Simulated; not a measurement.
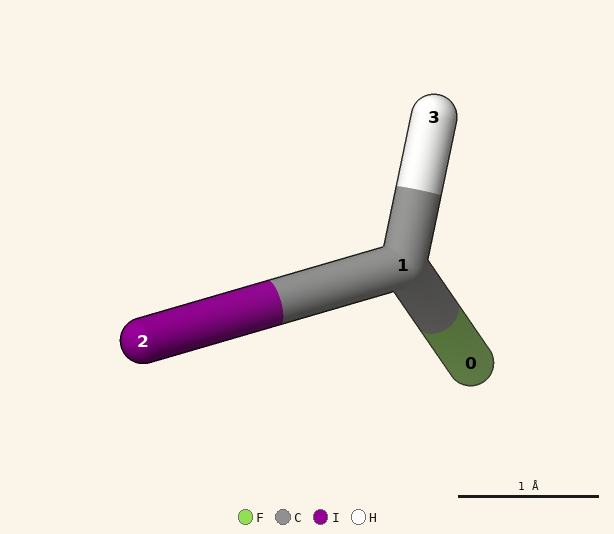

The structure as it stands in the input. Atoms are numbered from 0, in the order of the input.

The calculation was set up as follows.

```yaml
crystal:
  periodic: [false, false, false]
  atoms:
    - {symbol: F, position_ang: [-0.052752, -1.204458, 0.666101]}
    - {symbol: C, position_ang: [0.117408, 0.050758, 0.279998]}
    - {symbol: I, position_ang: [-1.167338, 0.738779, -1.178316]}
    - {symbol: H, position_ang: [1.158282, 0.354622, 0.211816]}
basis:
  gaussian: {orbitals: def2-SVP}
magnetization: {spin_polarized: true, initial_magnetization: 1}
hamiltonian: {xc: {name: revPBE}}
md: {timestep: 0.5 fs, n_steps: 20, ensemble: nvt_langevin, temperature: 1500, initial_velocities: maxwell_boltzmann, friction: 0.01, seed: 123}
```

It was started with:

```sh
dft run in.yaml --threads 2 --pin off --events-out ev --progress --plain --max-ram 22528MiB --backend cpu
```

Result (its end):

```
mean field -11865.66400125 eV, -436.0551092098 hartree, gradient 1.1e-5 eV, S^2 0.753250; 1 other end points of the search recorded, 0 dependent functions left out
the calculation of the forces begins
reference -11865.66402856 eV, -436.0551102136 hartree; 21, 20 occupied and 38, 39 virtual orbitals, 680 factors
md step    20: t =    10.00 fs  T =   936.3 K  F+E_penalty+E_count = -11865.66400125 eV  E_kin = 0.484111 eV  (29 SCF iters)
Total energy: -11865.66402856 eV, -436.0551102136 hartree
Atom 0 at    -0.040045    -1.123216     0.710696 Å, force     0.402970     1.799415    -0.420189 eV/Å
Atom 1 at     0.074521     0.220796     0.287343 Å, force    -0.343769    -2.857800     1.745111 eV/Å
Atom 2 at    -1.163393     0.710883    -1.185586 Å, force    -0.953638     0.639562    -1.365329 eV/Å
Atom 3 at     1.021617     0.676672     0.512432 Å, force     0.894437     0.418822     0.040407 eV/Å
Dipole moment:     0.078306     0.221254    -0.127777 e Å
```

Self-consistency was reached.

The run behind this (4 atoms in its input) took 16 s of wall time on 2 threads of AMD EPYC 7R13. The host was shared, so the time is rough. The program was a development build.
